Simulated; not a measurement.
# Relaxation around Fe on the Al site in AlN

Fe on the Al site in AlN, a crystal with space group F4̄3m: neutral, in a supercell of 54 atoms whose total spin moment was set to 5 μB. The atoms were relaxed with r²SCAN.

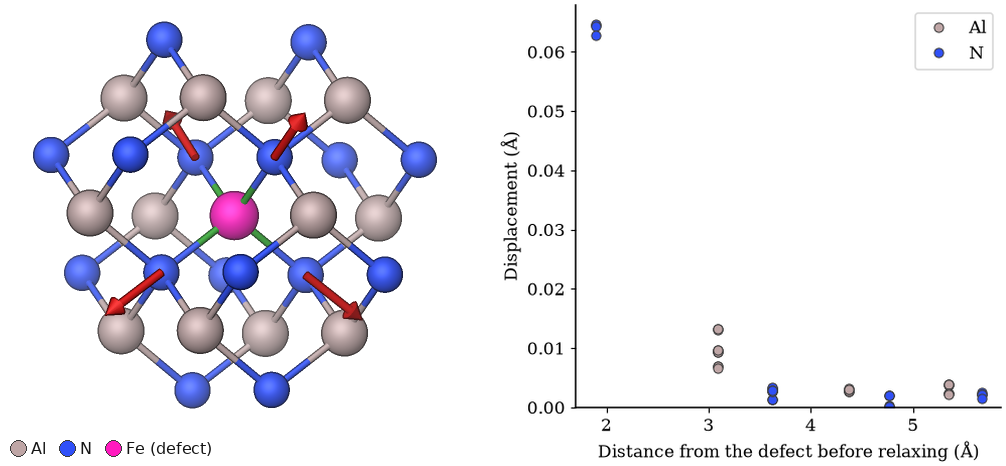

Left: the surroundings of the defect before relaxing, with arrows 23 times as long as the displacements. Right: how far each other atom moves.

The nearest neighbours of the Fe atom are four N. Their distance from it grows from 1.89 to 1.96 Å on average. The largest displacement of another atom is 0.06 Å; beyond 4.6 Å, half the shortest distance between a defect and its periodic image, no atom moves by more than 0.01 Å.

The run (relaxation of atoms, r2SCAN, spin-polarised, Al26FeN27, 54 atoms, k-mesh 1×1×1, cutoff 500 eV) took 1.8 min on 4 threads of Arm Neoverse V2, shared host.
